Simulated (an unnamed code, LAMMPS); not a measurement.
# Gaps and forces of glassy 75Sc2O3-25SiO2 (mol %) (72 atoms) up the ladder of functionals, part 2 of 3

What does exact exchange change in glassy 75Sc2O3-25SiO2 (mol %) (72 atoms)?

unnamed code; Kohn-Sham DFT, PBE, PAW (set soft_2), plane waves.

The cell: 24 Sc, 4 Si and 44 O. The quench rate of 5 K/ps far exceeds what a furnace or splat quench reaches. The starting topology of bonds comes from the classical model. Only the Γ point is sampled, in a cell whose shortest periodic width is 10 Å.

So far. Step 3 (Plane-wave single point): The r.m.s. force component of 1.0 eV/Å and the pressure of -0.87 GPa set the scale for the differences below.

## (4) Functional HSE06

HSE06 mixes in a quarter of exact exchange at short range, which counters self-interaction, at a higher cost.

This step: Kohn-Sham DFT, HSE06, PAW (set soft_2), plane waves (unnamed code).

File input.yaml:

```yaml
crystal:
  lattice:
    - [9.73579, 0.0, 0.0]
    - [0.0, 9.73579, 0.0]
    - [0.0, 0.0, 9.73579]
  atoms:
    [... the 72 atom lines of step 3 ...]
kpoints:
  mp_grid: { grid: [1, 1, 1] }
hamiltonian:
  xc: hse06
scf:
  occupations: { method: fixed }
output:
  forces: true
  stress: true
  populations: true
  dos:
    method: { smearing: { sigma: 0.08 } }
    de: 0.1
    projected: { site_lists: { O: [O], Sc: [Sc], Si: [Si] } }
  eigenvalues: true
```

Command:

```console
> dft run input.yaml --threads 4 --pin off --max-ram 8192MiB --backend cpu --events-out ev --progress --plain --runs-dir out
```

The log of the run:

```text
Warning: output.stress: scf.convergence.dr2_threshold = 1e-7 eV (the SCF's general default) is looser than the 1.6e-9 eV advised for a printed stress (1e-10 eV for each atom of the cell: 72, of which 16 are counted). What an SCF threshold leaves in a stress goes as its square root, and in the free energy as the threshold itself, and one threshold admits the most on a small cell: [...]
Warning: output.stress: scf.exx.energy_threshold = 1e-6 eV is looser than the 1.6e-7 eV advised for a stress under a hybrid functional (1e-8 eV for each atom of the cell: 72, of which 16 are counted). Every SCF of the exchange loop can meet its threshold on dr2 while the loop round them stops early: [...]
exact exchange: scf.exx.singularity resolves to wigner_seitz, which cuts the screened interaction at the faces of the exchange supercell's Wigner-Seitz cell, so that each pair interacts once, at the shortest of its separations (the periodic images that this leaves out come, [...]
[...]
davidson cushion auto → on  (no smearing: the cushion is to keep the highest requested band from converging to the state above it; pin scf.eigensolver.cushion to override)
Crystal: 72 atoms, lattice volume = 922.813 Å³
Basis set: ecut = 420 eV, 17941 PW (Γ), exchange–correlation on 144×144×144 points (8 copies of the dense FFT grid, shifted against one another)
Bands: 344, of which v1, the nominal top of the filled ones, is band 272 counted from 1 (271 counted from 0)
Symmetry: 1 space group operations
[...]
k-points: 1
[...]
SCF iter   1: F=—  HF=-78892.985250 eV  |F-HF|=—  |Δ(HF+E_count)|=         —  Δρ=3.08e-3  dr2=1.13e-1  ethr=1.77e-3  ⟨swp⟩=6.0  Hψ=1495  notcnv=0
[...]
SCF iter   4: F=—  HF=-78893.010631 eV  |F-HF|=—  |Δ(HF+E_count)|=   3.38e-3  Δρ=6.01e-4  dr2=2.93e-3  ethr=9.44e-7  ⟨swp⟩=3.0  Hψ=963  notcnv=0
SCF iter   5: F=-78893.010806 eV  HF=-78893.010798 eV  |F-HF|=8.41e-6  |Δ(HF+E_count)|=   1.67e-4  Δρ=1.74e-4  dr2=1.92e-4  ethr=5.39e-7  ⟨swp⟩=4.0  Hψ=861  notcnv=0
SCF 1 stopped early in 5 iterations: F = -78893.010806 eV  dr2 = 1.92e-4
[...]
Exchange kernel: α = 0.2500, screened, ω = 0.2079 Å⁻¹, Wigner–Seitz truncation, v(0) = 892.4467 eV·Å³, q-mesh 1×1×1, nearest image of the exchange supercell L = 9.74 Å, pair-density grid 48×48×48, without the augmentation charges, whose exchange is taken in its separable form (sized by the pseudopotential files, [...]
Frozen-core exchange: fock
SCF iter   1: F=—  HF=-78898.223457 eV  |F-HF|=—  |Δ(HF+E_count)|=         —  Δρ=1.65e-2  dr2=4.03e0  ethr=3.53e-7  ⟨swp⟩=9.0  Hψ=2255  notcnv=0
[...]
SCF iter   6: F=—  HF=-78897.344432 eV  |F-HF|=—  |Δ(HF+E_count)|=   8.19e-3  Δρ=4.48e-4  dr2=1.79e-3  ethr=3.53e-7  ⟨swp⟩=5.0  Hψ=1147  notcnv=0
SCF iter   7: F=-78897.343852 eV  HF=-78897.343875 eV  |F-HF|=2.26e-5  |Δ(HF+E_count)|=   5.57e-4  Δρ=7.55e-5  dr2=5.34e-5  ethr=3.26e-7  ⟨swp⟩=3.0  Hψ=852  notcnv=0
SCF 2 stopped early in 7 iterations: F = -78897.343852 eV  dr2 = 5.34e-5
  Residual-converged pass: ⟨swp⟩=4.0  Hψ=1128  notcnv=0  max |occ|·‖R‖ = 4.7e-6 eV (tolerance 6.7e-6 eV)  dr2=5.10e-5  dr2_onsite=7.64e-6  max |Δocc| = 0.0e0
hybrid outer 1: dexx = +5.170e-1 eV, tail = 5.80e-4 eV
[...]
Frozen-core exchange: fock
SCF iter   1: F=—  HF=-78897.342044 eV  |F-HF|=—  |Δ(HF+E_count)|=         —  Δρ=1.41e-4  dr2=1.71e-4  ethr=5.33e-7  ⟨swp⟩=5.0  Hψ=936  notcnv=0
[...]
SCF iter   8: F=—  HF=-78897.342028 eV  |F-HF|=—  |Δ(HF+E_count)|=   3.45e-8  Δρ=8.14e-7  dr2=1.52e-8  ethr=4.86e-12 (applied; sched 1.50e-12)  ⟨swp⟩=4.0  Hψ=1066  notcnv=0
SCF iter   9: F=-78897.342029 eV  HF=-78897.342029 eV  |F-HF|=4.87e-9  |Δ(HF+E_count)|=   7.22e-8  Δρ=1.04e-6  dr2=7.59e-9  ethr=7.63e-12 (applied; sched 1.00e-12)  ⟨swp⟩=11.0  Hψ=1230  notcnv=0
SCF 3 converged in 9 iterations: F = -78897.342029 eV  dr2 = 7.59e-9
[...]
hybrid outer 2: dexx = +3.679e-5 eV, tail = 9.76e-8 eV, Δε = 8.25e-3 eV (about 1.11e-4 eV left of the loop's levels), ΔF = 1.86e-2 eV/Å (tail 1.05e-3)
[...]
Frozen-core exchange: fock
SCF iter   1: F=—  HF=-78897.342030 eV  |F-HF|=—  |Δ(HF+E_count)|=         —  Δρ=1.95e-6  dr2=3.55e-8  ethr=8.97e-11  ⟨swp⟩=9.0  Hψ=1054  notcnv=0
[...]
SCF iter   2: F=-78897.342030 eV  HF=-78897.342030 eV  |F-HF|=4.07e-10  |Δ(HF+E_count)|=   1.14e-8  Δρ=3.60e-7  dr2=1.64e-9  ethr=9.55e-12 (applied; sched 5.89e-12)  ⟨swp⟩=3.0  Hψ=924  notcnv=0
SCF 4 converged in 2 iterations: F = -78897.342030 eV  dr2 = 1.64e-9
[...]
hybrid SCF converged: 3 outer / 18 inner (+5 warm-up), last move |dexx| = 4.14e-9 eV, tail = 3.38e-9 eV
Stability not checked: this state was not tested for a lower state beside it, because the functional holds exact exchange (a hybrid, or Hartree-Fock), whose exchange loop this test does not read (fock_operator; see scf.lower_state_search)
Free energy (F): -78897.342030 eV
Frozen-core exchange: fock
[...]
Internal energy: -78897.342030 eV  (E = F + TS)
E sigma→0 (E₀):  -78897.342030 eV
Fermi energy:    6.084704 eV
[...]
Σ components = -78897.342030   (vs F -78897.342030, Δ=0.00e0)
--- Forces (eV/Å), atoms counted from 1 ---
  atom   1  Sc     0.22331326    -0.07306946     0.06666264
  atom   2  Sc     0.38983812    -1.27327265    -0.30459392
  atom   3  Sc     0.80463611     1.40086989     0.05244483
  atom   4  Sc     1.57495158    -0.55562176    -0.01653223
[...]
atom  72  O     -0.61500315     0.15203324    -0.13191021
  max |Σ_I F_I| component: 3.65e-5 eV/Å
--- Stress (GPa, compression-positive) ---
       -6.017659       2.058859       3.305652
        2.058859      -5.882144      -2.087030
        3.305653      -2.087030      -2.912963
  P = ⅓ Tr σ = -4.9376 GPa (-49.376 kbar)
--- Band table (eV) ---
[...]
--- Löwdin populations: 72 sites ---
  site symbol       q [e]
     0     Sc      9.5697
     1     Sc      9.7071
     2     Sc      9.5193
[...]
71      O      6.8072
  spilling = 0.005294 (of n_electrons = 544.000000)
```

Run time: 4.5 min. Hardware: 4 threads of Arm Neoverse V1, shared host; peak memory 2.9 GiB; 17 min of CPU time.

The program notes that the exchange threshold is loose for the stress and the SCF threshold is loose for the stress.

Forces differ from the reference by 122 meV/Å r.m.s., 12 % of their size; the pressure by -4.1 GPa and the gap by +1.6 eV. It took 4.5 min and 23 cycles; the reference's time can't be set against it, since the two runs asked for unlike analyses.

The run gave:

```
free energy                                      : -78897.3420 eV
free energy per atom                             : -1095.7964 eV/atom
SCF cycles                                       : 23
pressure                                         : -4.938 GPa
r.m.s. force component                           : 0.9857 eV/Å
longest force                                    : 5.308 eV/Å
Fermi energy                                     : 6.085 eV
gap (highest filled to lowest empty level) : 4.885 eV
spilling of the projection                       : 0.005294
```

Length of the force by element and coordination:

```csv
element,coordination,atoms,mean length of the force (eV/Å),spread,least,most
O,all,44,1.35,0.974,0.322,5.31
O,2,1,3.07,0,3.07,3.07
O,3,27,1.50,1.13,0.322,5.31
O,4,15,0.983,0.353,0.392,1.71
O,5,1,1.16,0,1.16,1.16
Sc,all,24,1.26,0.565,0.244,3.03
Sc,4,1,1.19,0,1.19,1.19
Sc,5,11,1.05,0.392,0.244,1.62
Sc,6,11,1.50,0.662,0.296,3.03
Sc,7,1,1.02,0,1.02,1.02
Si,all,4,3.04,1.11,1.80,4.49
```

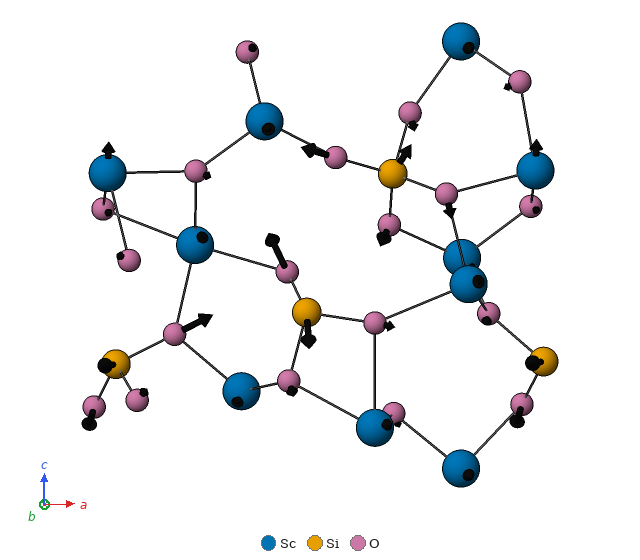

Forces as arrows; the longest in the cell is 5.31 eV/Å. Drawn is a slice 4 Å thick, seen along the normal of the ac plane.

Löwdin charges by element and coordination (they lack the spilled electrons, 0.040 e an atom on average):

```csv
element,coordination,atoms,mean charge (e),spread,least,most
O,all,44,-0.834,0.0244,-0.893,-0.778
O,2,1,-0.868,0,-0.868,-0.868
O,3,27,-0.839,0.027,-0.893,-0.778
O,4,15,-0.823,0.0139,-0.841,-0.797
O,5,1,-0.829,0,-0.829,-0.829
Sc,all,24,1.36,0.0638,1.23,1.48
Sc,4,1,1.37,0,1.37,1.37
Sc,5,11,1.40,0.0491,1.29,1.48
Sc,6,11,1.32,0.0571,1.23,1.43
Sc,7,1,1.43,0,1.43,1.43
Si,all,4,1.70,0.0059,1.70,1.71
```

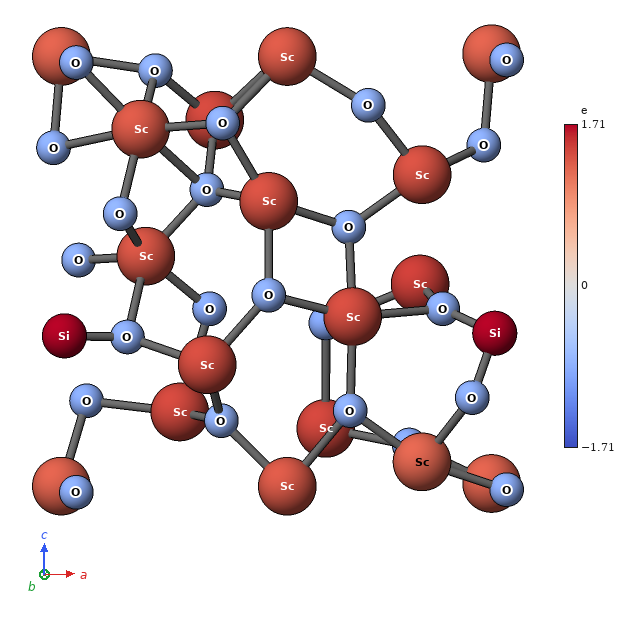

Atoms coloured by Löwdin charge. Drawn is a slice 5 Å thick, seen along the normal of the ac plane.

Density of states as counts of states in windows of 1 eV (from the Fermi level), total and the larger projections:

```csv
from (eV),to (eV),total,O p,Sc d
-14,-8,0.0,0.0,0.0
-8,-7,2.3,1.6,0.1
-7,-6,5.7,3.9,0.3
-6,-5,14.3,10.9,1.1
-5,-4,21.7,16.8,2.4
-4,-3,59.1,48.0,7.7
-3,-2,59.8,49.9,7.6
-2,-1,63.6,56.4,5.3
-1,0,36.5,33.7,2.0
0,1,1.1,1.0,0.1
1,4,0.0,0.0,0.0
4,5,4.5,0.3,3.8
```

The curve was stored every 0.100 eV, coarse against its broadening of 0.08 eV, so these counts are rough.

With fixed occupations the program's Fermi level is the highest filled level; weight inside the gap is the broadening of levels at its edges.

Between -26 and -14 eV lie 88 more states.

The stored curve holds about 352 of the 544 electrons; the rest, give or take the few that broadening carries across the Fermi level, lie in deeper levels below its range.

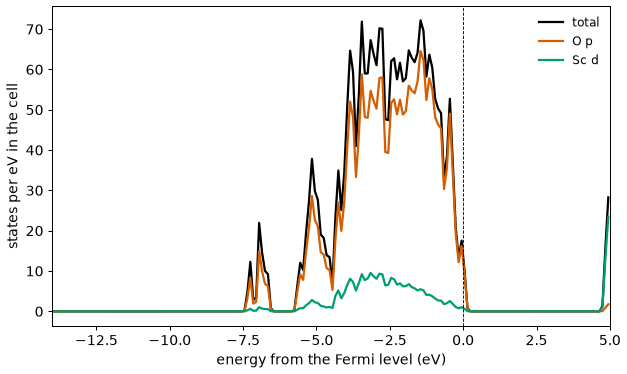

Total and projected density of states, with the broadening of the input.

The levels nearest the highest filled one (over half full), pooled over k-points and spins:

```csv
level less the highest filled one (eV),occupation
-0.436,2
-0.397,2
-0.325,2
-0.270,2
-0.108,2
0,2
4.89,0
4.94,0
5.01,0
5.20,0
5.25,0
5.27,0
```

## (5) Functional r2SCAN (500 eV)

The meta-GGA r2SCAN uses the kinetic energy density as well as the density and its gradient. Besides, the cutoff goes from 420 to 500 eV.

This step: Kohn-Sham DFT, r2SCAN, PAW (set soft_2), plane waves (unnamed code).

input.yaml: that of step 4 with these lines changed.

```diff
@@ -10,3 +10,3 @@
 hamiltonian:
-  xc: hse06
+  xc: r2scan
 scf:
```

The log of the run:

```text
[...]
Crystal: 72 atoms, lattice volume = 922.813 Å³
Basis set: ecut = 500 eV, 23583 PW (Γ), exchange–correlation on 288×288×288 points (64 copies of the dense FFT grid, shifted against one another)
Bands: 344, of which v1, the nominal top of the filled ones, is band 272 counted from 1 (271 counted from 0)
Symmetry: 1 space group operations
[...]
k-points: 1
[...]
SCF iter   1: F=—  HF=-79084.779546 eV  |F-HF|=—  |Δ(HF+E_count)|=         —  Δρ=1.61e-2  dr2=2.85e0  dr2_τ=4.00e0  ethr=1.77e-3  ⟨swp⟩=4.0  Hψ=1135  notcnv=0  defer=69
[...]
SCF iter   9: F=—  HF=-79086.030310 eV  |F-HF|=—  |Δ(HF+E_count)|=   1.29e-7  Δρ=6.25e-6  dr2=3.45e-7  dr2_τ=3.72e-8  ethr=5.86e-10  ⟨swp⟩=2.0  Hψ=439  notcnv=0  defer=64
SCF iter  10: F=-79086.030310 eV  HF=-79086.030310 eV  |F-HF|=2.78e-9  |Δ(HF+E_count)|=   1.37e-7  Δρ=2.32e-6  dr2=4.77e-8  dr2_τ=5.51e-9  ethr=1.84e-11  ⟨swp⟩=13.0  Hψ=1726  notcnv=0
SCF 1 converged in 10 iterations: F = -79086.030310 eV  dr2 = 4.77e-8
[...]
SCF converged after 10 iterations
Free energy (F): -79086.030310 eV
[...]
Internal energy: -79086.030310 eV  (E = F + TS)
E sigma→0 (E₀):  -79086.030310 eV
Fermi energy:    6.721344 eV
[...]
Σ components = -79086.030310   (vs F -79086.030310, Δ=0.00e0)
--- Forces (eV/Å), atoms counted from 1 ---
  atom   1  Sc     0.17298509     0.02422477     0.11486011
  atom   2  Sc     0.36125606    -1.18045506    -0.28502061
  atom   3  Sc     0.68976728     1.35359037     0.03505290
  atom   4  Sc     1.49233023    -0.56051018    -0.04496945
[...]
atom  72  O     -0.61911385     0.14478537    -0.14215864
  max |Σ_I F_I| component: 2.27e-4 eV/Å
--- Stress (GPa, compression-positive) ---
       -5.404481       1.996234       3.325372
        1.996233      -5.339226      -2.055095
        3.325372      -2.055097      -2.420904
  P = ⅓ Tr σ = -4.3882 GPa (-43.882 kbar)
--- Band table (eV) ---
[...]
--- Löwdin populations: 72 sites ---
  site symbol       q [e]
     0     Sc      9.6446
     1     Sc      9.7754
     2     Sc      9.5965
[...]
71      O      6.7668
  spilling = 0.004838 (of n_electrons = 544.000000)
```

Run time: 35 s. Hardware: 4 threads; peak memory 2.4 GiB; 2.2 min of CPU time.

Forces differ from the reference by 99 meV/Å r.m.s., 9.8 % of their size; the pressure by -3.5 GPa and the gap by +0.43 eV. It took 35 s and 10 cycles; the reference's time can't be set against it, since the two runs asked for unlike analyses.

## (6) Functional LDA

LDA has no gradient correction and tends to overbind.

This step: Kohn-Sham DFT, LDA, PAW (set soft_2), plane waves (unnamed code).

input.yaml: that of step 5 with these lines changed.

```diff
@@ -10,3 +10,3 @@
 hamiltonian:
-  xc: r2scan
+  xc: lda
 scf:
```

The log of the run:

```text
[...]
Crystal: 72 atoms, lattice volume = 922.813 Å³
Basis set: ecut = 420 eV, 17941 PW (Γ)
Bands: 344, of which v1, the nominal top of the filled ones, is band 272 counted from 1 (271 counted from 0)
Symmetry: 1 space group operations
[...]
k-points: 1
[...]
SCF iter   1: F=—  HF=-77130.215959 eV  |F-HF|=—  |Δ(HF+E_count)|=         —  Δρ=1.68e-2  dr2=2.60e0  ethr=1.77e-3  ⟨swp⟩=4.0  Hψ=1111  notcnv=0  defer=69
[...]
SCF iter  10: F=—  HF=-77129.601873 eV  |F-HF|=—  |Δ(HF+E_count)|=   3.24e-8  Δρ=3.61e-6  dr2=1.18e-7  ethr=1.84e-11  ⟨swp⟩=14.0  Hψ=1779  notcnv=0
SCF iter  11: F=-77129.601873 eV  HF=-77129.601873 eV  |F-HF|=4.18e-8  |Δ(HF+E_count)|=   3.41e-8  Δρ=2.76e-6  dr2=6.60e-8  ethr=1.84e-11  ⟨swp⟩=4.0  Hψ=809  notcnv=0
SCF 1 converged in 11 iterations: F = -77129.601873 eV  dr2 = 6.60e-8
[...]
SCF converged after 11 iterations
Free energy (F): -77129.601873 eV
[...]
Internal energy: -77129.601873 eV  (E = F + TS)
E sigma→0 (E₀):  -77129.601873 eV
Fermi energy:    6.623966 eV
[...]
Σ components = -77129.601873   (vs F -77129.601873, Δ=0.00e0)
--- Forces (eV/Å), atoms counted from 1 ---
  atom   1  Sc     0.26825131    -0.00461875    -0.01602008
  atom   2  Sc     0.26494280    -1.00349753    -0.21710256
  atom   3  Sc     0.77171171     1.27536318     0.16742520
  atom   4  Sc     1.35329952    -0.48749799    -0.01906632
[...]
atom  72  O     -0.53650338     0.16414354    -0.16077820
  max |Σ_I F_I| component: 4.87e-5 eV/Å
--- Stress (GPa, compression-positive) ---
      -11.234129       1.915204       3.066334
        1.915204     -11.079996      -2.000148
        3.066334      -2.000148      -8.191300
  P = ⅓ Tr σ = -10.1685 GPa (-101.685 kbar)
--- Band table (eV) ---
[...]
--- Löwdin populations: 72 sites ---
  site symbol       q [e]
     0     Sc      9.7607
     1     Sc      9.8898
     2     Sc      9.7185
[...]
71      O      6.6907
  spilling = 0.004889 (of n_electrons = 544.000000)
```

The job ended after 14 s (4 threads; peak memory 1.2 GiB).

Forces differ from the reference by 109 meV/Å r.m.s., 11 % of their size; the pressure by -9.3 GPa and the gap by -0.10 eV.

## (7) Functional PBE0

PBE0 mixes in a quarter of exact exchange at all ranges.

This step: Kohn-Sham DFT, PBE0, PAW (set soft_2), plane waves (unnamed code).

input.yaml: that of step 6 with these lines changed.

```diff
@@ -10,3 +10,3 @@
 hamiltonian:
-  xc: lda
+  xc: pbe0
 scf:
```

The log of the run:

```text
[...]
Crystal: 72 atoms, lattice volume = 922.813 Å³
Basis set: ecut = 420 eV, 17941 PW (Γ), exchange–correlation on 144×144×144 points (8 copies of the dense FFT grid, shifted against one another)
Bands: 344, of which v1, the nominal top of the filled ones, is band 272 counted from 1 (271 counted from 0)
Symmetry: 1 space group operations
[...]
k-points: 1
[...]
SCF iter   1: F=—  HF=-78892.982296 eV  |F-HF|=—  |Δ(HF+E_count)|=         —  Δρ=3.08e-3  dr2=1.13e-1  ethr=1.77e-3  ⟨swp⟩=6.0  Hψ=1495  notcnv=0
[...]
SCF iter   4: F=—  HF=-78893.007688 eV  |F-HF|=—  |Δ(HF+E_count)|=   3.38e-3  Δρ=6.01e-4  dr2=2.93e-3  ethr=9.44e-7  ⟨swp⟩=3.0  Hψ=963  notcnv=0
SCF iter   5: F=-78893.007865 eV  HF=-78893.007855 eV  |F-HF|=9.77e-6  |Δ(HF+E_count)|=   1.67e-4  Δρ=1.74e-4  dr2=1.91e-4  ethr=5.38e-7  ⟨swp⟩=4.0  Hψ=861  notcnv=0
SCF 1 stopped early in 5 iterations: F = -78893.007865 eV  dr2 = 1.91e-4
[...]
Frozen-core exchange: fock
SCF iter   1: F=—  HF=-78908.557742 eV  |F-HF|=—  |Δ(HF+E_count)|=         —  Δρ=1.59e-2  dr2=3.71e0  ethr=3.52e-7  ⟨swp⟩=9.0  Hψ=2252  notcnv=0
[...]
SCF iter   6: F=—  HF=-78907.868996 eV  |F-HF|=—  |Δ(HF+E_count)|=   1.50e-2  Δρ=5.20e-4  dr2=2.93e-3  ethr=3.52e-7  ⟨swp⟩=5.0  Hψ=1206  notcnv=0
SCF iter   7: F=-78907.868023 eV  HF=-78907.868040 eV  |F-HF|=1.75e-5  |Δ(HF+E_count)|=   9.56e-4  Δρ=6.31e-5  dr2=7.47e-5  ethr=3.52e-7  ⟨swp⟩=3.0  Hψ=963  notcnv=0
SCF 2 stopped early in 7 iterations: F = -78907.868023 eV  dr2 = 7.47e-5
[...]
hybrid outer 1: dexx = +6.784e-1 eV, tail = 6.72e-4 eV
Frozen-core exchange: fock
SCF iter   1: F=—  HF=-78907.867375 eV  |F-HF|=—  |Δ(HF+E_count)|=         —  Δρ=1.34e-4  dr2=1.61e-4  ethr=6.17e-7  ⟨swp⟩=5.0  Hψ=940  notcnv=0
[...]
SCF iter   7: F=—  HF=-78907.867391 eV  |F-HF|=—  |Δ(HF+E_count)|=   2.71e-7  Δρ=1.90e-6  dr2=2.85e-8  ethr=7.63e-12 (applied; sched 1.63e-12)  ⟨swp⟩=11.0  Hψ=1283  notcnv=0
SCF iter   8: F=-78907.867391 eV  HF=-78907.867391 eV  |F-HF|=7.57e-10  |Δ(HF+E_count)|=   7.77e-9  Δρ=4.88e-7  dr2=5.95e-9  ethr=8.76e-12 (applied; sched 1.63e-12)  ⟨swp⟩=3.0  Hψ=839  notcnv=0
SCF 3 converged in 8 iterations: F = -78907.867391 eV  dr2 = 5.95e-9
[...]
Frozen-core exchange: fock
SCF iter   1: F=—  HF=-78907.867394 eV  |F-HF|=—  |Δ(HF+E_count)|=         —  Δρ=1.75e-6  dr2=2.62e-8  ethr=1.17e-10  ⟨swp⟩=10.0  Hψ=1076  notcnv=0
[...]
SCF iter   2: F=-78907.867394 eV  HF=-78907.867394 eV  |F-HF|=5.53e-10  |Δ(HF+E_count)|=   7.32e-9  Δρ=3.96e-7  dr2=3.13e-9  ethr=9.84e-12 (applied; sched 3.97e-12)  ⟨swp⟩=3.0  Hψ=943  notcnv=0
SCF 4 converged in 2 iterations: F = -78907.867394 eV  dr2 = 3.13e-9
[...]
Free energy (F): -78907.867394 eV
Frozen-core exchange: fock
[...]
Internal energy: -78907.867394 eV  (E = F + TS)
E sigma→0 (E₀):  -78907.867394 eV
Fermi energy:    5.682985 eV
[...]
Σ components = -78907.867394   (vs F -78907.867394, Δ=0.00e0)
--- Forces (eV/Å), atoms counted from 1 ---
  atom   1  Sc     0.21990178    -0.07375179     0.06926414
  atom   2  Sc     0.39382599    -1.27736275    -0.30777315
  atom   3  Sc     0.80043354     1.40172763     0.04686555
  atom   4  Sc     1.57965650    -0.56036350    -0.01661975
[...]
atom  72  O     -0.61705000     0.15289750    -0.13005842
  max |Σ_I F_I| component: 7.27e-5 eV/Å
--- Stress (GPa, compression-positive) ---
       -6.089949       2.060545       3.308150
        2.060545      -5.952211      -2.086608
        3.308152      -2.086607      -2.985981
  P = ⅓ Tr σ = -5.0094 GPa (-50.094 kbar)
--- Band table (eV) ---
[...]
--- Löwdin populations: 72 sites ---
  site symbol       q [e]
     0     Sc      9.5676
     1     Sc      9.7053
     2     Sc      9.5170
[...]
71      O      6.8083
  spilling = 0.005309 (of n_electrons = 544.000000)
```

Wall time 4.5 min (4 threads); peak memory 2.9 GiB.

Forces differ from the reference by 123 meV/Å r.m.s., 12 % of their size; the pressure by -4.1 GPa and the gap by +2.4 eV. It took 4.5 min and 22 cycles; the reference's time can't be set against it, since the two runs asked for unlike analyses.

(Part 2 of 3 ends here.)

[Logs are printed without paths, hosts, clocks, repeated set-up lines and the standing remarks that a program may print on its own settings, such as how far it seeks lower states.]

[Hosts, paths, dates, database ids (printed as entryN), source tags and the programs' standing remarks are cut or masked in the printed files.]
